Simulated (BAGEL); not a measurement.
# ScNH3OF (SMILES [NH2][Sc]([OH])[F]) at 3 levels

Aim: a comparison of 3 runs (HF/6-31G*, HF/cc-pVDZ, PBE0/cc-pVDZ) of ScNH3OF. 

Program for the calculation: BAGEL 1.2.2.

1 further run of the same task is left out (it didn't finish). Runs told in other sessions of the task aren't counted.

## 1. The molecule

ScNH3OF: 7 atoms, total charge 0, spin state singlet. As SMILES, `[NH2][Sc]([OH])[F]`. One bond was lengthened or shortened from a relaxed shape.

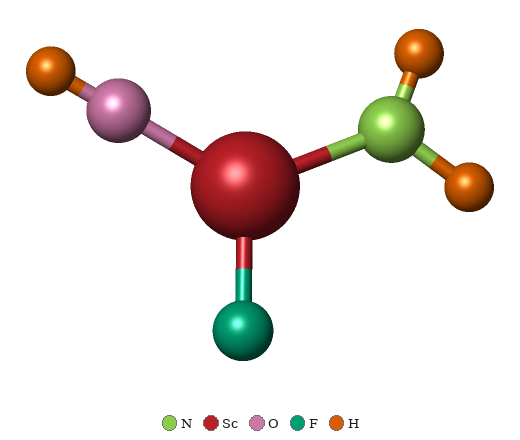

Viewed from a chosen angle; nitrogen green, scandium red, oxygen pink, fluorine teal, hydrogen orange.

## 2. The energy at HF/6-31G(d) (density fitting with qzvpp-jkfit, spherical functions) (run 1)

hf.json reads:

```json
{ "bagel": [

{
  "title": "molecule",
  "basis": "6-31gs.json",
  "df_basis": "qzvpp-jkfit",
  "angstrom": "true",
  "geometry": [
    { "atom": "N", "xyz": [   -0.710224,    1.196136,   -0.084705 ] },
    { "atom": "Sc", "xyz": [    0.182976,   -0.583314,   -0.081165 ] },
    { "atom": "O", "xyz": [    1.631076,   -1.092654,    0.849265 ] },
    { "atom": "F", "xyz": [   -0.584494,   -1.804384,   -1.151105 ] },
    { "atom": "H", "xyz": [   -1.657330,    1.413480,   -0.748490 ] },
    { "atom": "H", "xyz": [   -0.526354,    2.073836,    0.399405 ] },
    { "atom": "H", "xyz": [    2.405686,   -1.373214,    1.336375 ] }
  ]
},
{
  "title": "hf"
},
{
  "title": "print",
  "file": "orbitals.molden",
  "orbitals": "true"
}

]}
```

The basis set 6-31G* is read from a file made from the Basis Set Exchange's data (not shown).

On the command line:

```console
BAGEL_NUM_THREADS=1 BAGEL hf.json > hf.out
```

Standard output:

```text
* using 1 threads per process

  ===============================================================
  ===============================================================

  *** Geometry ***

  { "atom" : "N", "xyz" : [     -1.342129,      2.260369,     -0.160069 ] },
  { "atom" : "Sc", "xyz" : [      0.345775,     -1.102304,     -0.153380 ] },
  { "atom" : "O", "xyz" : [      3.082287,     -2.064817,      1.604878 ] },
  { "atom" : "F", "xyz" : [     -1.104534,     -3.409792,     -2.175273 ] },
  { "atom" : "H", "xyz" : [     -3.131900,      2.671090,     -1.414441 ] },
  { "atom" : "H", "xyz" : [     -0.994665,      3.918982,      0.754766 ] },
  { "atom" : "H", "xyz" : [      4.546088,     -2.594998,      2.525383 ] },

  Number of auxiliary basis functions:      549

  Since a DF basis is specified, we compute 2- and 3-index integrals:
    o Being stored without compression. Storage requirement is 0.030 GB

  Number of basis functions:       82
  Number of electrons      :       48

    * METHOD: MOLECULE                             0.29

  *** RHF ***

  === Nuclear Repulsion ===
   206.2560112650

      * DIIS with orbital gradients will be used.

  === RHF iteration (6-31gs.json) ===
      0       -989.90932496          0.02967392           0.07
      1       -990.14739616          0.02165384           0.07
      2       -990.36481260          0.00114169           0.07
[... 10 lines of this table left out ...]
     13       -990.36584014          0.00000000           0.07
    * SCF iteration converged.

    * Permanent dipole moment:
           (   -0.560905,    -0.441135,    -0.593569) a.u.

    * METHOD: HF                                   1.33

    * METHOD: PRINT                                0.01

  ===============================================================
```

Run time: 1.8 s. Hardware: 1 thread of Arm Neoverse V2, shared host; peak memory 0.13 GiB.

## 3. The energy at HF/cc-pVDZ (density fitting with qzvpp-jkfit) (run 2)

hf.json, as its differences from that of step 2:

```diff
@@ -4,5 +4,5 @@
   "title": "molecule",
-  "basis": "6-31gs.json",
+  "basis": "cc-pvdz.json",
   "df_basis": "qzvpp-jkfit",
-  "angstrom": "true",
+  "angstrom": true,
   "geometry": [
@@ -23,3 +23,3 @@
   "file": "orbitals.molden",
-  "orbitals": "true"
+  "orbitals": true
 }
```

The basis set cc-pVDZ is read from a file made from the Basis Set Exchange's data (not shown).

On the command line:

```console
BAGEL_NUM_THREADS=1 BAGEL hf.json > hf.out
```

Standard output:

```text
* using 1 threads per process

  ===============================================================
  ===============================================================

  *** Geometry ***

  { "atom" : "N", "xyz" : [     -1.342129,      2.260369,     -0.160069 ] },
  { "atom" : "Sc", "xyz" : [      0.345775,     -1.102304,     -0.153380 ] },
  { "atom" : "O", "xyz" : [      3.082287,     -2.064817,      1.604878 ] },
  { "atom" : "F", "xyz" : [     -1.104534,     -3.409792,     -2.175273 ] },
  { "atom" : "H", "xyz" : [     -3.131900,      2.671090,     -1.414441 ] },
  { "atom" : "H", "xyz" : [     -0.994665,      3.918982,      0.754766 ] },
  { "atom" : "H", "xyz" : [      4.546088,     -2.594998,      2.525383 ] },

  Number of auxiliary basis functions:      549

  Since a DF basis is specified, we compute 2- and 3-index integrals:
    o Being stored without compression. Storage requirement is 0.044 GB

  Number of basis functions:      100
  Number of electrons      :       48

    * METHOD: MOLECULE                             0.36

  *** RHF ***

  === Nuclear Repulsion ===
   206.2560112650

      * DIIS with orbital gradients will be used.

  === RHF iteration (cc-pvdz.json) ===
      0       -989.94722607          0.02252222           0.10
      1       -990.19496425          0.01873600           0.09
      2       -990.46686104          0.00127474           0.09
[... 10 lines of this table left out ...]
     13       -990.46852498          0.00000001           0.08
    * SCF iteration converged.

    * Permanent dipole moment:
           (   -0.549443,    -0.519231,    -0.615837) a.u.

    * METHOD: HF                                   1.48

    * METHOD: PRINT                                0.02

  ===============================================================
```

It took 2 s on 1 thread of Arm Neoverse V2, shared host; peak memory 0.16 GiB.

## 4. A single-point energy at PBE0/cc-pVDZ (density fitting with qzvpp-jkfit) (run 3)

job.json reads:

```json
{ "bagel": [

{
  "title": "molecule",
  "basis": "cc-pvdz.json",
  "df_basis": "qzvpp-jkfit",
  "angstrom": true,
  "geometry": [
    { "atom": "N", "xyz": [      -0.710224,       1.196136,      -0.084705 ] },
    { "atom": "Sc", "xyz": [       0.182976,      -0.583314,      -0.081165 ] },
    { "atom": "O", "xyz": [       1.631076,      -1.092654,       0.849265 ] },
    { "atom": "F", "xyz": [      -0.584494,      -1.804384,      -1.151105 ] },
    { "atom": "H", "xyz": [      -1.657330,       1.413480,      -0.748490 ] },
    { "atom": "H", "xyz": [      -0.526354,       2.073836,       0.399405 ] },
    { "atom": "H", "xyz": [       2.405686,      -1.373214,       1.336375 ] }
  ]
},

{ "title": "ks", "xc_func": "pbe0" },

{ "title": "print", "file": "orbitals.molden", "orbitals": true }

]}
```

The basis set cc-pVDZ is read from a file made from the Basis Set Exchange's data (not shown).

On the command line:

```console
BAGEL_NUM_THREADS=1 BAGEL job.json > job.out
```

Standard output:

```text
* using 1 threads per process

  ===============================================================
  ===============================================================

  *** Geometry ***

[... 20 lines left out ...]
    * Removing 11010 points whose weight is below 1.00e-10
[... 2 lines left out ...]
  === Nuclear Repulsion ===
   206.2560112650

       - DIIS with orbital gradients will be used.

  === KS iteration (pbe0 / cc-pvdz.json) ===
      0       -940.13803142          0.09332984           0.36
      1       -837.20484784          0.18664105           0.34
      2       -901.18890913          0.08980277           0.40
[... 48 lines of this table left out ...]
     51       -992.10676349          0.00000001           0.41
    * SCF iteration converged.

    * Permanent dipole moment:
           (   -0.484097,    -0.489553,    -0.554579) a.u.

    * METHOD: KS                                  19.34

    * METHOD: PRINT                                0.02

  ===============================================================
```

Wall time 20 s (1 thread of Arm Neoverse V2, shared host); peak memory 0.45 GiB.

## 5. All runs side by side

```csv
run,level,energy (Eh),dipole moment (D),HOMO energy (eV),LUMO energy (eV),wall time
1,"HF/6-31G* (density fitting with qzvpp-jkfit, spherical functions)",-990.365840,2.36,-9.93,1.23,1.8 s
2,HF/cc-pVDZ (density fitting with qzvpp-jkfit),-990.468525,2.48,-10.16,0.80,2 s
3,PBE0/cc-pVDZ (density fitting with qzvpp-jkfit),-992.106763,2.25,-6.80,-1.41,20 s
```

## 6. Summary of results

| quantity | value |
| --- | --- |
| run 3: total energy | -992.10676 Eh |
| run 3: dipole moment | 2.25 D |
| run 3: HOMO energy | -6.80 eV |
| run 3: LUMO energy | -1.41 eV |
| run 3: HOMO–LUMO gap | 5.39 eV |

In words: The dipole moment (its size) runs from 2.25 D (PBE0/cc-pVDZ) to 2.48 D (HF/cc-pVDZ). The HOMO–LUMO gap runs from 5.39 eV (PBE0/cc-pVDZ) to 11.17 eV (HF/6-31G*). The two ends differ in method and basis. All runs together took 24 s, the longest 20 s.
